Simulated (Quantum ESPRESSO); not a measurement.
# The band structure of PbI₂

A single layer of PbI₂ with a hexagonal cell, 3.7 Å from its lowest to its highest nuclei, a = 4.672 Å in the plane. The bands below were calculated in Quantum ESPRESSO with the PBE functional (a plane-wave cutoff of 1034 eV). Dots are the computed points. Zero is the top of the valence band.

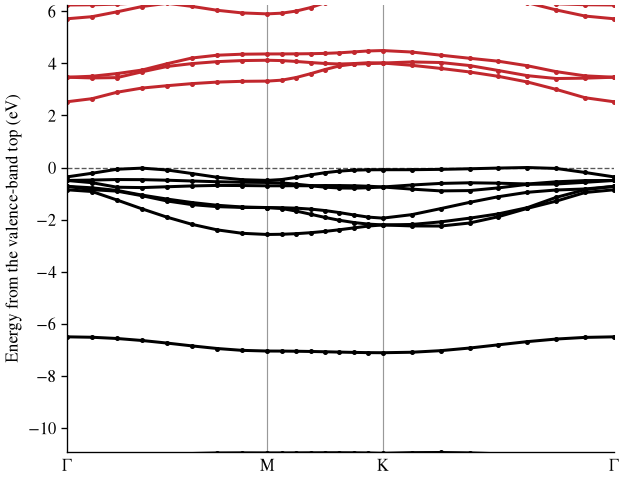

## Questions

1. Where on the path does the valence band peak?
2. Where does the lowest empty state lie?
3. Is the gap on this path direct, and how large is it?

## Answers

1. Between Γ and K (about 37 % of the way from Γ).
2. At Γ.
3. Indirect, 2.53 eV; the smallest vertical gap is 2.86 eV.

PBE as a rule gives too small a gap, so the measured one is probably larger. Spin–orbit coupling is left out.

Wall times in the study that this comes from, which may hold more runs than are used here (Quantum ESPRESSO's pw.x, PBE, PbI2, 3 atoms, cutoff 76 Ry), all on 4 MPI ranks of Arm Neoverse V1, shared host:

| run | k-mesh | wall time |
| --- | --- | --- |
| SCF | 9×9×1 | 67 s |
| bands at fixed density | – | 35 s |

Each time is that of one step. Some steps read the files of earlier runs, which need not all be listed here.

[This study's Quantum ESPRESSO runs used version 7.5.]
